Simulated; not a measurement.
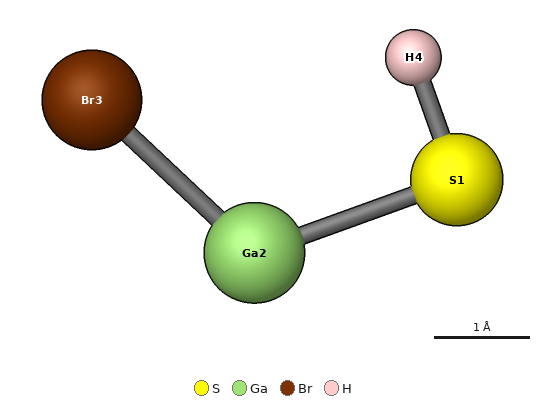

**Figure 1.** The input geometry (ball-and-stick view, seen on its broad side; atoms are numbered from 1 in the order of the input). Sticks mark near contacts.

**GaHSBr: geometry relaxation**

- system: GaHSBr, multiplicity 2, SMILES [SH][Ga][Br]
- method: UHF/def2-SVP

Figures and captions count atoms from 1; the log counts them from 0 in places.

**Input**
```yaml
crystal:
  periodic: [false, false, false]
  atoms:
    - { symbol: S, position_ang: [-0.721847, 1.271076, -0.724725] }
    - { symbol: Ga, position_ang: [-0.757674, -0.94293, -0.222956] }
    - { symbol: Br, position_ang: [1.060705, -1.79021, 1.00643] }
    - { symbol: H, position_ang: [0.474317, 1.401864, -0.078949] }
magnetization:
  spin_polarized: true
  initial_magnetization: 1
basis:
  gaussian: { orbitals: def2-SVP }
hamiltonian:
  xc: hf
output:
  forces: true
relax:
  f_tol: 0.003
  max_steps: 120
```

Launched with:
```bash
dft run input.yaml --threads 1 --pin off --max-ram 2560MiB --backend cpu --events-out ev --progress --plain --runs-dir out
```

**Log**
```
The last accepted step is kept in [file] (removed where the run ends without a failure and the disk answers)
Engine: dft, aarch64-unknown-linux-gnu
Functional definition: HF
  exchange = exact_x
  correlation = 0
885 factors; integrals over basis functions are off by at most 2.6e-4 eV
mean field evaluation 1: about -133148.4903 eV, gradient 1.2e1 eV
mean field evaluation 2: about -133148.5041 eV, gradient 1.2e1 eV
mean field evaluation 4: about -133149.8670 eV, gradient 2.1e0 eV
mean field evaluation 8: about -133149.9584 eV, gradient 2.0e-1 eV
mean field -133149.95993928 eV, -4893.1707754842 hartree, gradient 4.9e-5 eV, S^2 0.759422; 0 other end points of the search recorded, 0 dependent functions left out
the calculation of the forces begins
reference -133149.95993928 eV, -4893.1707754842 hartree; 42, 41 occupied and 45, 46 virtual orbitals, 885 factors
relax step   1: F+E_penalty+E_count = -133149.95993928 eV  Δ(F+E_penalty+E_count) = +0.000e0 eV  max|allowed force component| = 7.658e-1 eV/Å  Δτ_max = 0.0000 Å  (48 SCF iters, accepted)
these checks for a lower state are left out or cut short: starts, cluster_reference, orbital_swaps, neighbouring_geometries, increment
885 factors; integrals over basis functions are off by at most 2.6e-4 eV
mean field evaluation 16: about -133149.9480 eV, gradient 2.0e-1 eV
mean field -133149.94841189 eV, -4893.1703518604 hartree, gradient 2.0e-5 eV, S^2 0.757635; 0 other end points of the search recorded, 0 dependent functions left out
the calculation of the forces begins
reference -133149.94841189 eV, -4893.1703518604 hartree; 42, 41 occupied and 45, 46 virtual orbitals, 885 factors
relax step   2: F+E_penalty+E_count = -133149.94841189 eV  Δ(F+E_penalty+E_count) = +1.153e-2 eV  max|allowed force component| = 7.312e-1 eV/Å  Δτ_max = 0.1677 Å  (42 SCF iters, rejected (line search))
these checks for a lower state are left out or cut short: starts, cluster_reference, orbital_swaps, neighbouring_geometries, increment
885 factors; integrals over basis functions are off by at most 2.7e-4 eV
mean field -133149.98205792 eV, -4893.1715883293 hartree, gradient 1.9e-5 eV, S^2 0.757699; 0 other end points of the search recorded, 0 dependent functions left out
the calculation of the forces begins
reference -133149.98205792 eV, -4893.1715883293 hartree; 42, 41 occupied and 45, 46 virtual orbitals, 885 factors
relax step   3: F+E_penalty+E_count = -133149.98205792 eV  Δ(F+E_penalty+E_count) = -2.212e-2 eV  max|allowed force component| = 6.233e-1 eV/Å  Δτ_max = 0.0799 Å  (42 SCF iters, accepted)
these checks for a lower state are left out or cut short: starts, cluster_reference, orbital_swaps, neighbouring_geometries, increment
885 factors; integrals over basis functions are off by at most 2.6e-4 eV
mean field evaluation 32: about -133149.9909 eV, gradient 2.9e-4 eV
mean field -133149.99088381 eV, -4893.1719126745 hartree, gradient 1.5e-5 eV, S^2 0.757654; 0 other end points of the search recorded, 0 dependent functions left out
the calculation of the forces begins
reference -133149.99088381 eV, -4893.1719126745 hartree; 42, 41 occupied and 45, 46 virtual orbitals, 885 factors
relax step   4: F+E_penalty+E_count = -133149.99088381 eV  Δ(F+E_penalty+E_count) = -8.826e-3 eV  max|allowed force component| = 4.457e-2 eV/Å  Δτ_max = 0.0377 Å  (42 SCF iters, accepted)
these checks for a lower state are left out or cut short: starts, cluster_reference, orbital_swaps, neighbouring_geometries, increment
885 factors; integrals over basis functions are off by at most 2.6e-4 eV
mean field -133149.99172651 eV, -4893.1719436435 hartree, gradient 1.6e-5 eV, S^2 0.757702; 0 other end points of the search recorded, 0 dependent functions left out
the calculation of the forces begins
reference -133149.99172651 eV, -4893.1719436435 hartree; 42, 41 occupied and 45, 46 virtual orbitals, 885 factors
relax step   5: F+E_penalty+E_count = -133149.99172651 eV  Δ(F+E_penalty+E_count) = -8.427e-4 eV  max|allowed force component| = 4.497e-2 eV/Å  Δτ_max = 0.0243 Å  (41 SCF iters, accepted)
these checks for a lower state are left out or cut short: starts, cluster_reference, orbital_swaps, neighbouring_geometries, increment
885 factors; integrals over basis functions are off by at most 2.6e-4 eV
mean field -133149.99186351 eV, -4893.1719486780 hartree, gradient 2.5e-5 eV, S^2 0.757715; 0 other end points of the search recorded, 0 dependent functions left out
the calculation of the forces begins
reference -133149.99186351 eV, -4893.1719486780 hartree; 42, 41 occupied and 45, 46 virtual orbitals, 885 factors
relax step   6: F+E_penalty+E_count = -133149.99186351 eV  Δ(F+E_penalty+E_count) = -1.370e-4 eV  max|allowed force component| = 3.672e-3 eV/Å  Δτ_max = 0.0069 Å  (35 SCF iters, accepted)
these checks for a lower state are left out or cut short: starts, cluster_reference, orbital_swaps, neighbouring_geometries, increment
885 factors; integrals over basis functions are off by at most 2.6e-4 eV
mean field -133149.99186569 eV, -4893.1719487582 hartree, gradient 2.9e-5 eV, S^2 0.757713; 0 other end points of the search recorded, 0 dependent functions left out
the calculation of the forces begins
reference -133149.99186569 eV, -4893.1719487582 hartree; 42, 41 occupied and 45, 46 virtual orbitals, 885 factors
relax step   7: F+E_penalty+E_count = -133149.99186569 eV  Δ(F+E_penalty+E_count) = -2.182e-6 eV  max|allowed force component| = 1.953e-3 eV/Å  Δτ_max = 0.0008 Å  (29 SCF iters, accepted)
885 factors; integrals over basis functions are off by at most 2.6e-4 eV
mean field evaluation 64: about -133149.9919 eV, gradient 1.4e-5 eV
```

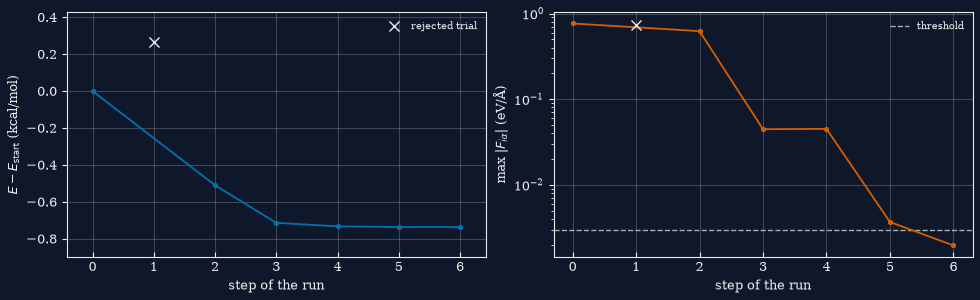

**Figure 2.** Progress of the relaxation, step by step (the first geometry is step 0 here and step 1 in the log).

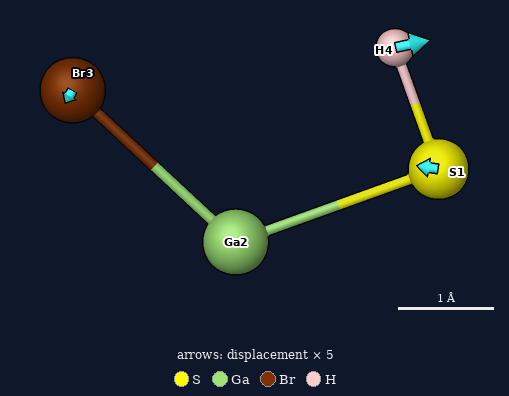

**Figure 3.** The starting structure with the displacements as teal arrows, magnified 5 times (ball-and-stick view, seen on its broad side). The two geometries are laid on each other by the best rigid fit. H4 moves most after the best rigid fit: 0.079 Å. By element the largest moves are H 0.079 Å, S 0.049 Å, Br 0.034 Å, Ga 0.013 Å. Among the contacts that change: S1–Ga2 2.270 → 2.237 Å, S1–H4 1.366 → 1.337 Å, Ga2–Br3 2.353 → 2.333 Å. Among the angles that change: Ga2–S1–H4 90.2° → 95.8°. After 6 geometry steps the energy has fallen by 0.74 kcal/mol. Largest force component: 0.77 eV/Å at the start, 0.002 eV/Å at the end. The line search rejected the trial step at point 1 (counted from 0) and went back. (Atoms are counted from 1 in the order of the input.)

```
mean field -133149.99186569 eV, -4893.1719487582 hartree, gradient 2.9e-5 eV, S^2 0.757713; 1 other end points of the search recorded, 0 dependent functions left out
the calculation of the forces begins
reference -133149.99186569 eV, -4893.1719487582 hartree; 42, 41 occupied and 45, 46 virtual orbitals, 885 factors
Total energy: -133149.99186569 eV, -4893.1719487582 hartree
Atom 0 at    -0.701623     1.231345    -0.704116 Å, force     0.000387    -0.000825     0.000406 eV/Å
Atom 1 at    -0.750419    -0.951543    -0.216660 Å, force     0.001769    -0.000198     0.001054 eV/Å
Atom 2 at     1.041011    -1.817576     1.001643 Å, force    -0.001953     0.001458    -0.001453 eV/Å
Atom 3 at     0.466531     1.477574    -0.101067 Å, force    -0.000204    -0.000435    -0.000007 eV/Å
Dipole moment:    -0.195537    -0.039029    -0.101470 e Å
```

**Trajectory as extended XYZ (Å, eV, eV/Å), 7 frames, from step=1 to step=7**
```
4
Properties=species:S:1:pos:R:3:forces:R:3 step=1 energy=-133149.95994
S    -0.7218    1.2711   -0.7247    0.7658  -0.4425   0.5374
Ga   -0.7577   -0.9429   -0.2230    0.0403   0.2227  -0.0295
Br    1.0607   -1.7902    1.0064   -0.1587   0.0971  -0.1128
H     0.4743    1.4019   -0.0789   -0.6474   0.1227  -0.3950
4
Properties=species:S:1:pos:R:3:forces:R:3 step=2 energy=-133149.94841 accepted=F
S    -0.6884    1.1949   -0.6879    0.4772   0.3246   0.1932
Ga   -0.7819   -1.0016   -0.2228    0.2953   0.2819   0.1007
Br    1.0314   -1.8196    0.9967   -0.0413  -0.0961  -0.0008
H     0.4945    1.5661   -0.1062   -0.7312  -0.5104  -0.2932
4
Properties=species:S:1:pos:R:3:forces:R:3 step=3 energy=-133149.98206
S    -0.7082    1.2245   -0.7061    0.5944   0.1489   0.3010
Ga   -0.7598   -0.9587   -0.2204    0.0451   0.0192   0.0211
Br    1.0411   -1.8062    0.9991   -0.0162  -0.0132  -0.0061
H     0.4824    1.4802   -0.0928   -0.6233  -0.1549  -0.3160
4
Properties=species:S:1:pos:R:3:forces:R:3 step=4 energy=-133149.99088
S    -0.7027    1.2289   -0.7041   -0.0120   0.0081  -0.0087
Ga   -0.7402   -0.9539   -0.2104   -0.0423   0.0261  -0.0301
Br    1.0357   -1.8423    1.0045    0.0446  -0.0017   0.0256
H     0.4627    1.5072   -0.1103    0.0097  -0.0326   0.0132
4
Properties=species:S:1:pos:R:3:forces:R:3 step=5 energy=-133149.99173
S    -0.7035    1.2316   -0.7052    0.0450   0.0060   0.0240
Ga   -0.7461   -0.9507   -0.2144   -0.0275  -0.0006  -0.0154
Br    1.0395   -1.8251    1.0026    0.0183   0.0024   0.0098
H     0.4656    1.4841   -0.1032   -0.0358  -0.0078  -0.0184
4
Properties=species:S:1:pos:R:3:forces:R:3 step=6 energy=-133149.99186
S    -0.7017    1.2314   -0.7042    0.0015  -0.0003   0.0009
Ga   -0.7502   -0.9515   -0.2166    0.0032  -0.0015   0.0022
Br    1.0410   -1.8184    1.0018   -0.0037   0.0030  -0.0028
H     0.4664    1.4783   -0.1013   -0.0010  -0.0013  -0.0003
4
Properties=species:S:1:pos:R:3:forces:R:3 step=7 energy=-133149.99187
S    -0.7016    1.2313   -0.7041    0.0004  -0.0008   0.0004
Ga   -0.7504   -0.9515   -0.2167    0.0018  -0.0002   0.0011
Br    1.0410   -1.8176    1.0016   -0.0020   0.0015  -0.0015
H     0.4665    1.4776   -0.1011   -0.0002  -0.0004   0.0000
```

**Results in brief**

```csv
quantity,value
outcome,converged
total energy,−133149.9919 eV
mean-field energy,−133149.9919 eV
⟨S²⟩,0.758
largest force (length of the vector) at the end,0.003 eV/Å
hardware,"1 thread of Arm Neoverse N1, 98 GiB of memory available, shared host"
wall time,46 s
peak memory,0.25 GiB
```
